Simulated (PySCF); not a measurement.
# CH7GaSi: NMR shifts at several levels of theory

Aim: compute the NMR shifts of CH7GaSi (`[SiH3][CH2][GaH2]`) at several levels, and see how far they spread and what each costs.

Programs: PySCF 2.14.0, with density-fitted response routines of our own. Each step states its level of theory. These are calculated values for one molecule in the gas phase, unless marked as measured. Atoms are numbered from 0 throughout.

### Step 1. The starting structure

10 atoms, charge 0, multiplicity 1; geometry from: GFN2-xTB. The atoms were then displaced at random by about 0.01 Å, so the start is not that level's minimum.

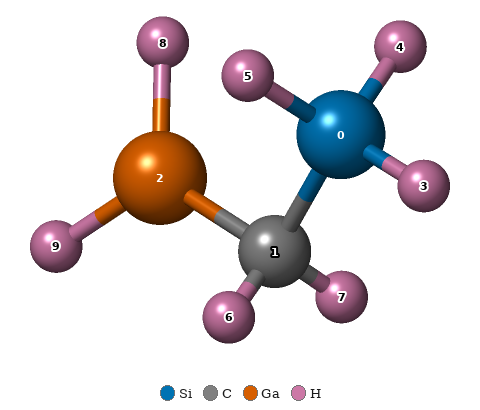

The starting geometry (silicon blue, carbon grey, gallium orange, hydrogen pink), atoms numbered; sticks join atoms by distance.

### Step 2. Relaxing the molecule at PBE0-D3(BJ)/def2-SVP

What the job is given:

```
{"job": {"xc": "PBE0", "basis": "def2-SVP", "d3": "d3bj", "grid": 1, "shake": 0.01, "kind": "geom"}, "charge": 0, "multiplicity": 1}
Si    -1.388360     0.387810    -0.125750
C      0.058680    -0.777310    -0.358110
Ga     1.708030     0.062400     0.421480
H     -2.590670    -0.197470    -0.687890
H     -1.607290     0.680010     1.290630
H     -1.131580     1.673920    -0.848290
H      0.240320    -0.992780    -1.416100
H     -0.133400    -1.723910     0.126780
H      1.689820     1.209690     1.545420
H      3.204880    -0.343290     0.030770
```

Launch:

```console
OMP_NUM_THREADS=1 python probes_run.py task.json out
```

One launch serves the whole session: the jobs run in the order shown.

Standard output:

```text
step   0  E = -2255.84075166  max force = 0.022409
step   1  E = -2255.84488759  max force = 0.002567
step   2  E = -2255.84500557  max force = 0.001107
step   3  E = -2255.84503325  max force = 0.000850
step   4  E = -2255.84506386  max force = 0.000708
step   5  E = -2255.84509998  max force = 0.000776
step   6  E = -2255.84516211  max force = 0.001819
step   7  E = -2255.84527178  max force = 0.003986
step   8  E = -2255.84535889  max force = 0.006225
step   9  E = -2255.84561871  max force = 0.003990
step  10  E = -2255.84599068  max force = 0.001621
step  11  E = -2255.84609018  max force = 0.001234
step  12  E = -2255.84620357  max force = 0.000900
step  13  E = -2255.84624349  max force = 0.000743
step  14  E = -2255.84628328  max force = 0.000515
step  15  E = -2255.84631621  max force = 0.000614
step  16  E = -2255.84635074  max force = 0.000525
step  17  E = -2255.84638108  max force = 0.000439
step  18  E = -2255.84639894  max force = 0.000551
step  19  E = -2255.84640482  max force = 0.000346
optimisation converged
```

Run time: 65 s. Hardware: 1 thread of Arm Neoverse V2, shared host; peak memory 0.41 GiB.

Relaxation path:

```tsv
step	energy from step 0 (eV)	largest force component (eV/Å)
0	0.0000	1.1523
1	-0.1125	0.1320
2	-0.1158	0.0569
3	-0.1165	0.0437
4	-0.1173	0.0364
5	-0.1183	0.0399
6	-0.1200	0.0935
7	-0.1230	0.2050
8	-0.1254	0.3201
9	-0.1324	0.2052
10	-0.1426	0.0834
11	-0.1453	0.0635
12	-0.1484	0.0463
13	-0.1494	0.0382
14	-0.1505	0.0265
15	-0.1514	0.0316
16	-0.1524	0.0270
17	-0.1532	0.0226
18	-0.1537	0.0283
19	-0.1538	0.0178
```

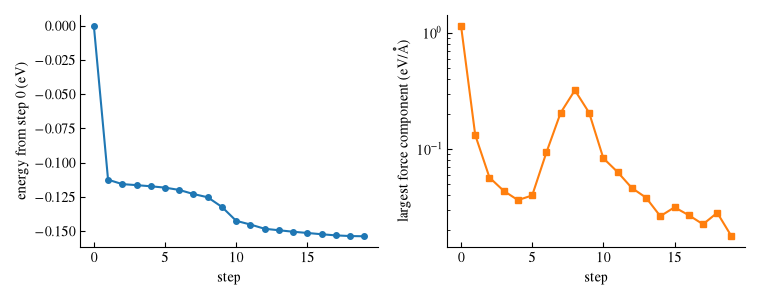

Energy and largest force along the relaxation.

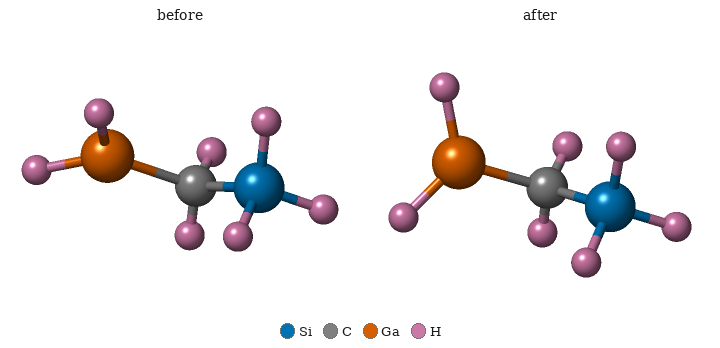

Before and after, at one scale.

Distances of close pairs at the start and the end, largest changes first:

```tsv
bond	before (Å)	after (Å)	change (Å)
Si0–H3	1.451	1.497	+0.046
C1–Ga2	2.008	1.968	-0.040
Si0–H4	1.463	1.497	+0.035
Ga2–H8	1.606	1.573	-0.033
Ga2–H9	1.599	1.573	-0.027
C1–H7	1.081	1.103	+0.022
C1–H6	1.095	1.103	+0.008
Si0–C1	1.872	1.878	+0.006
```

The final coordinates are the input of the step that follows.

```tsv
at the end point	value
rotational constants (GHz, main isotopes)	18.128, 2.032, 1.944
dipole moment (D)	0.94
```

### Step 3. NMR shieldings: PBE0/6-31G*

What the job is given:

```
{"job": {"kind": "nmr", "xc": "PBE0", "basis": "6-31G*", "pop": true}, "charge": 0, "multiplicity": 1}
Si    -1.351609     0.421560    -0.285335
C      0.089694    -0.777507    -0.173990
Ga     1.742627     0.045827     0.506570
H     -2.583170    -0.233484    -0.828495
H     -1.679337     0.975197     1.066573
H     -1.013654     1.575201    -1.178498
H      0.271005    -1.190233    -1.180305
H     -0.211011    -1.600397     0.496163
H      1.987736     0.130808     2.057901
H      2.797998     0.631123    -0.501886
```

Level: GIAO PBE0/6-31G* NMR shielding, non-relativistic, gas phase.

Standard output:

```text
coarse grid: 36312 points
cycle   1  E = -2255.8574223421  dE = -6.253e-01  |g| = 5.458e-01  |ddm| = 2.670e+00
cycle   2  E = -2255.8231242596  dE =  3.430e-02  |g| = 7.061e-01  |ddm| = 8.711e-01
cycle   3  E = -2255.9053460643  dE = -8.222e-02  |g| = 2.616e-02  |ddm| = 5.279e-01
cycle   4  E = -2255.9055492813  dE = -2.032e-04  |g| = 1.774e-02  |ddm| = 5.690e-02
cycle   5  E = -2255.9056207944  dE = -7.151e-05  |g| = 2.900e-03  |ddm| = 1.644e-02
cycle   6  E = -2255.9056229480  dE = -2.154e-06  |g| = 3.587e-04  |ddm| = 3.195e-03
final grid: 74032 points
cycle   7  E = -2255.9056444115  dE = -3.246e-08  |g| = 2.899e-04  |ddm| = 1.070e-03
cycle   8  E = -2255.9056444197  dE = -8.215e-09  |g| = 2.617e-04  |ddm| = 7.378e-04
cycle   9  E = -2255.9056444409  dE = -2.112e-08  |g| = 4.387e-05  |ddm| = 3.250e-04
cycle  10  E = -2255.9056444413  dE = -4.293e-10  |g| = 2.987e-06  |ddm| = 4.091e-05
converged SCF energy = -2255.9056444413

GIAO shielding tensors (ppm)
atom      isotropic    diamagn.    paramagn.     s11        s22        s33       span
  0 Si     466.837     880.814    -413.977    447.376    449.914    503.222     55.846
  1 C      192.448     243.451     -51.003    169.278    193.849    214.217     44.939
  2 Ga    1353.694    2641.851   -1288.157   1146.705   1348.031   1566.346    419.641
  3 H       27.665      28.797      -1.132     24.577     25.442     32.978      8.400
  4 H       27.788      29.541      -1.753     24.331     26.250     32.783      8.452
  5 H       27.841      29.562      -1.721     24.357     26.314     32.852      8.495
  6 H       31.565      28.471       3.094     26.673     29.104     38.917     12.245
  7 H       31.660      28.458       3.202     26.836     29.068     39.078     12.242
  8 H       25.036      28.269      -3.233     18.987     21.446     34.677     15.691
  9 H       25.023      28.220      -3.197     18.964     21.396     34.709     15.745
```

Run time: 5.6 s. Hardware: 1 thread of Arm Neoverse V2, shared host; peak memory 0.43 GiB.

The references, computed at this level on geometries of the same kind, shield at (ppm): 1H TMS 31.96, 13C TMS 194.1, 29Si TMS 418.1, 71Ga GaH4- 1880. Their shielding less the atom's gives the shift. The references are single molecules in the gas phase. Shifts against hydride references such as AlH4− lie on their own scale. Atoms listed in one row are averaged.

```tsv
atoms	environment	σ (ppm)	δ (ppm)
C1	sp3 CH2 bonded to Ga and Si	192.4	1.7
H8, H9	hydrogen on a Ga bonded to C	25.03	6.93
H3, H4, H5	hydrogen on a silicon bonded to C	27.76	4.20
H6, H7	hydrogen on an sp3 CH2 bonded to Ga and Si	31.61	0.35
Si0	silicon bonded to C, 3 H	466.8	-48.7
Ga2	Ga bonded to C, 2 H	1354	526
```

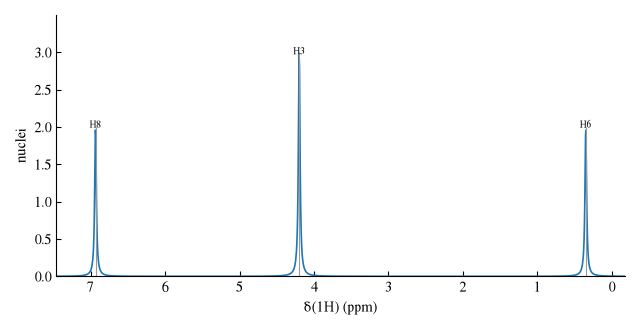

1H lines at the computed shifts, without couplings. Lines are broadened to a width of 0.03 ppm (Lorentzian).

The run also stored atomic charges by several schemes (e):

```tsv
atoms	Mulliken	IAO	Hirshfeld	ESP fit
Si0	0.37	0.58	0.28	0.34
C1	-0.68	-0.83	-0.26	-0.47
Ga2	0.01	0.53	0.38	0.54
```

Mulliken charges:

```tsv
atom	value (e)
Si0	0.37
C1	-0.68
Ga2	0.01
H3	-0.07
H4	-0.07
H5	-0.07
H6	0.22
H7	0.22
H8	0.04
H9	0.04
```

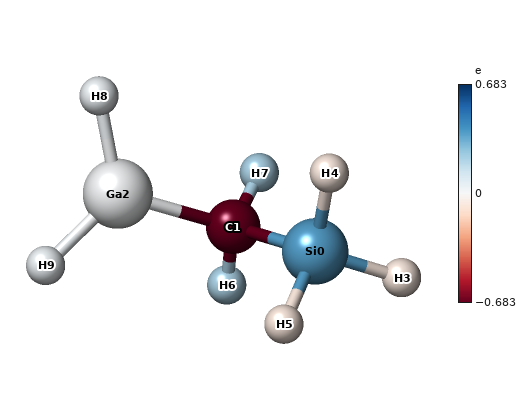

Mulliken charges, as colours on the atoms.

Mayer bond orders: Si0–C1 0.94, C1–Ga2 1.02.

### Step 4. NMR shieldings: PBE0/def2-SVP

Settings changed since step 3:

```diff
@@ -1,2 +1,2 @@
-{"job": {"kind": "nmr", "xc": "PBE0", "basis": "6-31G*", "pop": true}, "charge": 0, "multiplicity": 1}
+{"job": {"kind": "nmr", "xc": "PBE0", "basis": "def2-SVP", "pop": true}, "charge": 0, "multiplicity": 1}
 Si    -1.351609     0.421560    -0.285335
```

Level: GIAO PBE0/def2-SVP NMR shielding, non-relativistic, gas phase.

Standard output:

```text
coarse grid: 36312 points
cycle   1  E = -2255.7937743799  dE = -6.493e-01  |g| = 5.252e-01  |ddm| = 2.867e+00
cycle   2  E = -2255.7638571305  dE =  2.992e-02  |g| = 6.623e-01  |ddm| = 8.492e-01
cycle   3  E = -2255.8398579369  dE = -7.600e-02  |g| = 3.256e-02  |ddm| = 5.122e-01
cycle   4  E = -2255.8401641586  dE = -3.062e-04  |g| = 1.986e-02  |ddm| = 6.261e-02
cycle   5  E = -2255.8402528897  dE = -8.873e-05  |g| = 2.801e-03  |ddm| = 1.824e-02
cycle   6  E = -2255.8402550159  dE = -2.126e-06  |g| = 4.380e-04  |ddm| = 3.714e-03
final grid: 74032 points
cycle   7  E = -2255.8402570298  dE = -4.441e-08  |g| = 3.584e-04  |ddm| = 1.360e-03
cycle   8  E = -2255.8402570441  dE = -1.428e-08  |g| = 3.110e-04  |ddm| = 9.247e-04
cycle   9  E = -2255.8402570737  dE = -2.964e-08  |g| = 4.566e-05  |ddm| = 4.053e-04
cycle  10  E = -2255.8402570740  dE = -2.428e-10  |g| = 2.439e-06  |ddm| = 2.821e-05
converged SCF energy = -2255.8402570740

GIAO shielding tensors (ppm)
atom      isotropic    diamagn.    paramagn.     s11        s22        s33       span
  0 Si     487.693     879.445    -391.753    464.243    470.213    528.622     64.379
  1 C      193.279     245.804     -52.525    169.934    194.736    215.167     45.233
  2 Ga    1273.338    2637.224   -1363.887   1070.111   1214.025   1535.877    465.767
  3 H       27.097      28.471      -1.374     23.933     24.721     32.637      8.704
  4 H       27.321      29.276      -1.955     23.928     25.723     32.311      8.384
  5 H       27.365      29.278      -1.913     23.941     25.777     32.378      8.437
  6 H       30.766      29.425       1.342     26.102     28.322     37.875     11.773
  7 H       30.861      29.411       1.450     26.269     28.277     38.037     11.768
  8 H       24.934      28.050      -3.117     19.496     21.267     34.039     14.543
  9 H       24.913      28.013      -3.100     19.466     21.208     34.066     14.600
```

Wall time 6.3 s (1 thread of Arm Neoverse V2, shared host); peak memory 0.49 GiB.

Key values: δ C1 0.4, Si0 -80.5, Ga2 546, H8 6.42, H3 4.08 ppm (means over like atoms).

### Step 5. Shielding tensors: PBE0/def2-TZVP

Settings changed since step 4:

```diff
@@ -1,2 +1,2 @@
-{"job": {"kind": "nmr", "xc": "PBE0", "basis": "def2-SVP", "pop": true}, "charge": 0, "multiplicity": 1}
+{"job": {"kind": "nmr", "xc": "PBE0", "basis": "def2-TZVP", "pop": true}, "charge": 0, "multiplicity": 1}
 Si    -1.351609     0.421560    -0.285335
```

With the program's defaults for keys left out, this is: GIAO PBE0/def2-TZVP NMR shielding, non-relativistic, gas phase.

Standard output:

```text
coarse grid: 36312 points
cycle   1  E = -2256.1650267052  dE = -6.193e-01  |g| = 7.752e-01  |ddm| = 2.232e+00
cycle   2  E = -2256.1093710234  dE =  5.566e-02  |g| = 1.033e+00  |ddm| = 9.082e-01
cycle   3  E = -2256.2325325301  dE = -1.232e-01  |g| = 3.401e-02  |ddm| = 5.448e-01
cycle   4  E = -2256.2327716832  dE = -2.392e-04  |g| = 2.158e-02  |ddm| = 4.679e-02
cycle   5  E = -2256.2328841759  dE = -1.125e-04  |g| = 5.654e-03  |ddm| = 1.802e-02
cycle   6  E = -2256.2328906811  dE = -6.505e-06  |g| = 6.113e-04  |ddm| = 3.670e-03
final grid: 74032 points
cycle   7  E = -2256.2328852449  dE = -5.908e-08  |g| = 5.720e-04  |ddm| = 1.492e-03
cycle   8  E = -2256.2328852471  dE = -2.198e-09  |g| = 6.285e-04  |ddm| = 9.226e-04
cycle   9  E = -2256.2328853257  dE = -7.859e-08  |g| = 1.005e-04  |ddm| = 4.345e-04
cycle  10  E = -2256.2328853270  dE = -1.311e-09  |g| = 4.389e-06  |ddm| = 6.007e-05
cycle  11  E = -2256.2328853270  dE = -1.592e-11  |g| = 1.569e-06  |ddm| = 5.717e-06
converged SCF energy = -2256.2328853270

GIAO shielding tensors (ppm)
atom      isotropic    diamagn.    paramagn.     s11        s22        s33       span
  0 Si     411.053     878.412    -467.359    386.295    390.479    456.385     70.090
  1 C      185.289     241.740     -56.451    160.854    186.489    208.524     47.671
  2 Ga    1153.206    2640.771   -1487.566    911.267   1106.407   1441.944    530.677
  3 H       27.006      28.509      -1.503     24.087     24.600     32.331      8.245
  4 H       27.221      29.265      -2.043     23.968     25.650     32.046      8.078
  5 H       27.264      29.274      -2.009     23.984     25.694     32.114      8.130
  6 H       30.862      28.557       2.305     26.601     28.567     37.417     10.817
  7 H       30.959      28.545       2.414     26.787     28.505     37.584     10.797
  8 H       25.041      27.758      -2.718     19.773     21.383     33.967     14.195
  9 H       25.017      27.728      -2.710     19.744     21.326     33.982     14.238
```

Wall time 13 s (1 thread of Arm Neoverse V2, shared host); peak memory 0.8 GiB.

This run: δ C1 1.4, Si0 -79.5, Ga2 593, H8 6.45, H3 4.32 ppm (means over like atoms).

(Continued in part 2 of 2.)
